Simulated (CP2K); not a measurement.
# C2H3Cl2Si (SMILES [H]/[C]=C/[SiH](Cl)Cl): UPBE/DZVP-MOLOPT-SR-GTH (core potential)

Aim: the energy change on altering one bond length of C2H3Cl2Si at UPBE/DZVP-MOLOPT-SR-GTH (core potential), from 2 runs. 

Program for the calculation: CP2K 2026.2.

1 further run of the same task is left out (set aside as unsound or not needed).

### Step 1. Starting point

C2H3Cl2Si has 8 atoms, charge 0, and is taken as a doublet. As SMILES, `[H]/[C]=C/[SiH](Cl)Cl`. The coordinates come from a PBE0-D4/def2-TZVP relaxation. This is one conformer, not always the lowest.

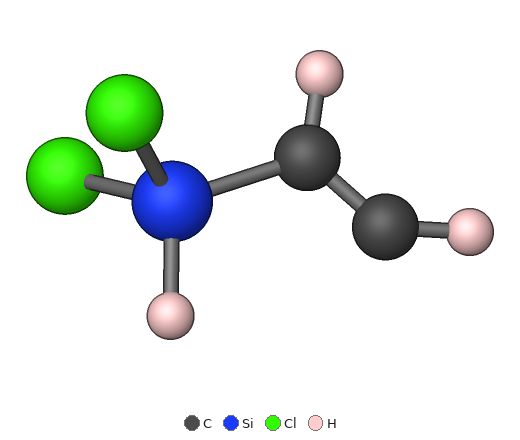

Viewed from a chosen angle; carbon dark grey, silicon blue, chlorine green, hydrogen pink.

### Step 2. A single-point energy at UPBE/DZVP-MOLOPT-SR-GTH (core potential)

Contents of molecule.xyz:

```xyz
8

C     -0.467200     1.549800     0.659300
C     -0.193600     0.279100     0.737900
Si     0.301600    -0.635800    -0.791100
Cl    -1.013100    -2.166600    -1.130900
Cl     2.164100    -1.443500    -0.534600
H     -0.772500     2.376400     1.285600
H     -0.249600    -0.262100     1.689000
H      0.322500     0.245600    -1.971100
```

Contents of molecule.inp:

```
&FORCE_EVAL
   METHOD Quickstep
   &DFT
      BASIS_SET_FILE_NAME BASIS_MOLOPT
      POTENTIAL_FILE_NAME GTH_POTENTIALS
      MULTIPLICITY 2
      LSD T
      # Quickstep
      &QS
         METHOD GPW
         EPS_DEFAULT 1.0E-10
      &END QS
      # real-space grids
      &MGRID
         CUTOFF 400
         REL_CUTOFF 50
         NGRIDS 4
      &END MGRID
      # isolated system
      &POISSON
         PERIODIC NONE
         POISSON_SOLVER MULTIPOLE
      &END POISSON
      # SCF settings
      &SCF
         SCF_GUESS ATOMIC
         EPS_SCF 1.0E-05
         MAX_SCF 40
         &OT
            MINIMIZER DIIS
            PRECONDITIONER FULL_ALL
         &END OT
         &OUTER_SCF
            EPS_SCF 1.0E-05
            MAX_SCF 2
         &END OUTER_SCF
      &END SCF
      # exchange and correlation
      &XC
         &XC_FUNCTIONAL PBE
         &END XC_FUNCTIONAL
      &END XC
      &PRINT
         &MOMENTS
            PERIODIC F
            REFERENCE COM
            MAX_MOMENT 1
         &END MOMENTS
         &MO_CUBES
            NLUMO 2
            NHOMO -1
            WRITE_CUBE F
         &END MO_CUBES
         &HIRSHFELD OFF
         &END HIRSHFELD
      &END PRINT
   &END DFT
   # atoms, cell and kinds
   &SUBSYS
      &CELL
         ABC 10.2 11.5 10.7
         PERIODIC NONE
      &END CELL
      &TOPOLOGY
         COORD_FILE_NAME molecule.xyz
         COORD_FILE_FORMAT XYZ
         &CENTER_COORDINATES
         &END CENTER_COORDINATES
      &END TOPOLOGY
      &KIND C
         BASIS_SET DZVP-MOLOPT-SR-GTH-q4
         POTENTIAL GTH-PBE-q4
      &END KIND
      &KIND Si
         BASIS_SET DZVP-MOLOPT-SR-GTH-q4
         POTENTIAL GTH-PBE-q4
      &END KIND
      &KIND Cl
         BASIS_SET DZVP-MOLOPT-SR-GTH-q7
         POTENTIAL GTH-PBE-q7
      &END KIND
      &KIND H
         BASIS_SET DZVP-MOLOPT-SR-GTH-q1
         POTENTIAL GTH-PBE-q1
      &END KIND
   &END SUBSYS
&END FORCE_EVAL

&GLOBAL
   PROJECT_NAME molecule
   RUN_TYPE ENERGY
   PRINT_LEVEL MEDIUM
&END GLOBAL
```

Run with:

```
$ OMP_NUM_THREADS=1 cp2k.psmp molecule.inp > molecule.out
```

Standard output:

```text
CP2K| version string:                                       CP2K version 2026.2
[...]
 GLOBAL| Method name                                                        CP2K
[...]
 GLOBAL| Run type                                                         ENERGY
[...]
 DFT| Spin unrestricted (spin-polarized) Kohn-Sham calculation               UKS
 DFT| Multiplicity                                                             2
[...]
 DFT| Charge                                                                   0
[...]
 FUNCTIONAL| PBE:
 QS| Method:                                                                 GPW
[...]
 QS| Density cutoff [a.u.]:                                                200.0
[...]
 QS| Relative density cutoff [a.u.]:                                        25.0
[...]
                             - Atoms:                                          8
[...]
                             - Spherical basis functions:                     80
[...]
 Number of electrons:                                                         15
[...]
     1 OT DIIS     0.15E+00   10.2     0.08344185       -44.8487693317 -4.48E+01
[...]
    26 OT DIIS     0.15E+00   10.8     0.00000900       -47.0214311989 -1.23E-07
  *** SCF run converged in    26 steps ***
[...]
  Overlap energy of the core charge distribution:               0.00000245923201
  Self energy of the core charge distribution:               -108.58696575301147
  Core Hamiltonian energy:                                     27.49997932003354
  Hartree energy:                                              45.61549855353811
  Exchange-correlation energy:                                -11.54994577864642
  Total energy:                                               -47.02143119885424
[...]
                     Mulliken Population Analysis
 #  Atom  Element  Kind  Atomic population (alpha,beta) Net charge  Spin moment
       1     C        1         2.444827     1.507558     0.047615     0.937269
       2     C        1         2.050088     2.125368    -0.175455    -0.075280
       3     Si       2         1.932805     1.904883     0.162313     0.027922
       4     Cl       3         3.559321     3.554450    -0.113771     0.004871
       5     Cl       3         3.558555     3.553682    -0.112237     0.004873
       6     H        4         0.488153     0.462496     0.049351     0.025657
       7     H        4         0.497971     0.423858     0.078171     0.074112
       8     H        4         0.468280     0.467705     0.064015     0.000575
 # Total charge and spin       15.000000    14.000000    -0.000000     1.000000
[...]
  Dipole moment [Debye]
    X= -0.5500878E+00 Y=  0.1542985E+01 Z=  0.1126072E+01  Total=      1.9878222
[...]
 HOMO - LUMO gap [eV] :    4.222718
 ENERGY| Total FORCE_EVAL ( QS ) energy [hartree]            -47.021431198854238
[...]
```

It took 5.1 min on 1 thread of Intel Xeon at 2.50GHz (Skylake/Cascade Lake), shared host; peak memory 1.3 GiB.

### Step 3. The distorted shape

Contents of calc.inp:

```
&GLOBAL
    PROJECT_NAME calc
    RUN_TYPE ENERGY
    PRINT_LEVEL MEDIUM
&END GLOBAL

&FORCE_EVAL
    METHOD QUICKSTEP
    &DFT
        BASIS_SET_FILE_NAME BASIS_MOLOPT
        POTENTIAL_FILE_NAME GTH_POTENTIALS
        MULTIPLICITY 2
        LSD T
        &QS
            METHOD GPW
            EPS_DEFAULT 1.0E-10
        &END QS
        &MGRID
            CUTOFF 400
            REL_CUTOFF 50
            NGRIDS 4
        &END MGRID
        &POISSON
            PERIODIC NONE
            POISSON_SOLVER MULTIPOLE
        &END POISSON
        &SCF
            SCF_GUESS ATOMIC
            EPS_SCF 1.0E-05
            MAX_SCF 40
            &OT
                MINIMIZER DIIS
                PRECONDITIONER FULL_ALL
            &END OT
            &OUTER_SCF
                EPS_SCF 1.0E-05
                MAX_SCF 2
            &END OUTER_SCF
        &END SCF
        &XC
            &XC_FUNCTIONAL PBE
            &END XC_FUNCTIONAL
        &END XC
        &PRINT
            &MOMENTS
                PERIODIC F
                REFERENCE COM
                MAX_MOMENT 1
            &END MOMENTS
            &MO_CUBES
                NLUMO 2
                NHOMO -1
                WRITE_CUBE F
            &END MO_CUBES
            &HIRSHFELD OFF
            &END HIRSHFELD
        &END PRINT
    &END DFT
    &SUBSYS
        &CELL
            ABC 10.2 11.5 10.8
            PERIODIC NONE
        &END CELL
        &COORD
            C     -0.470334     1.417614     0.836268
            C     -0.196734     0.146914     0.914868
            Si     0.298466    -0.767986    -0.614132
            Cl    -1.016234    -2.298786    -0.953932
            Cl     2.160966    -1.575686    -0.357632
            H     -0.775634     2.244214     1.462568
            H     -0.252734    -0.394286     1.865968
            H      0.322500     0.245600    -1.971100
        &END COORD
        &TOPOLOGY
            &CENTER_COORDINATES
            &END CENTER_COORDINATES
        &END TOPOLOGY
        &KIND C
            BASIS_SET DZVP-MOLOPT-SR-GTH-q4
            POTENTIAL GTH-PBE-q4
        &END KIND
        &KIND Si
            BASIS_SET DZVP-MOLOPT-SR-GTH-q4
            POTENTIAL GTH-PBE-q4
        &END KIND
        &KIND Cl
            BASIS_SET DZVP-MOLOPT-SR-GTH-q7
            POTENTIAL GTH-PBE-q7
        &END KIND
        &KIND H
            BASIS_SET DZVP-MOLOPT-SR-GTH-q1
            POTENTIAL GTH-PBE-q1
        &END KIND
    &END SUBSYS
&END FORCE_EVAL
```

Run with:

```
$ OMP_NUM_THREADS=1 cp2k.psmp -i calc.inp -o calc.out
```

Standard output, shortened:

```text
CP2K| version string:                                       CP2K version 2026.2
[...]
 GLOBAL| Method name                                                        CP2K
[...]
 GLOBAL| Run type                                                         ENERGY
[...]
 DFT| Spin unrestricted (spin-polarized) Kohn-Sham calculation               UKS
 DFT| Multiplicity                                                             2
[...]
 DFT| Charge                                                                   0
[...]
 FUNCTIONAL| PBE:
 QS| Method:                                                                 GPW
[...]
 QS| Density cutoff [a.u.]:                                                200.0
[...]
 QS| Relative density cutoff [a.u.]:                                        25.0
[...]
                             - Atoms:                                          8
[...]
                             - Spherical basis functions:                     80
[...]
 Number of electrons:                                                         15
[...]
     1 OT DIIS     0.15E+00   10.4     0.08350952       -44.7977375939 -4.48E+01
[...]
    30 OT DIIS     0.15E+00   11.1     0.00000723       -47.0085215206 -6.13E-08
  *** SCF run converged in    30 steps ***
[...]
  Overlap energy of the core charge distribution:               0.00000244713170
  Self energy of the core charge distribution:               -108.58696575301147
  Core Hamiltonian energy:                                     27.40405700906868
  Hartree energy:                                              45.68507059009332
  Exchange-correlation energy:                                -11.51068581385542
  Total energy:                                               -47.00852152057319
[...]
                     Mulliken Population Analysis
 #  Atom  Element  Kind  Atomic population (alpha,beta) Net charge  Spin moment
       1     C        1         2.444267     1.504946     0.050787     0.939322
       2     C        1         2.046419     2.123645    -0.170064    -0.077226
       3     Si       2         1.968281     1.939917     0.091802     0.028364
       4     Cl       3         3.557291     3.551901    -0.109192     0.005390
[...]
  Dipole moment [Debye]
    X= -0.5579015E+00 Y=  0.1496856E+01 Z=  0.1225102E+01  Total=      2.0131338
[...]
 HOMO - LUMO gap [eV] :    4.227069
 ENERGY| Total FORCE_EVAL ( QS ) energy [hartree]            -47.008521520573190
[...]
```

Run time: 5.7 min. Hardware: 1 thread of Intel Xeon at 2.50GHz (Skylake/Cascade Lake), shared host; peak memory 1.3 GiB.

### Step 4. What came out

At UPBE/DZVP-MOLOPT-SR-GTH (core potential):

```
                                                          quantity         value
                                         first shape: total energy  -47.02143 Eh
                                        first shape: dipole moment        1.99 D
                   first shape: HOMO energy (highest over α and β)      -5.61 eV
                    first shape: LUMO energy (lowest over α and β)      -3.00 eV
                                                 first shape: ⟨S²⟩         0.760
                                     distorted shape: total energy  -47.00852 Eh
                                    distorted shape: dipole moment        2.01 D
               distorted shape: HOMO energy (highest over α and β)      -5.64 eV
                distorted shape: LUMO energy (lowest over α and β)      -3.02 eV
                                             distorted shape: ⟨S²⟩         0.760
energy change with the Si3–H8 bond stretched from 1.473 to 1.694 Å      0.351 eV
```

What this shows: With the Si3–H8 bond stretched from 1.473 to 1.694 Å the energy rises by 0.35 eV (33.9 kJ/mol). The first shape isn't relaxed at this level, so the change isn't measured from a minimum.
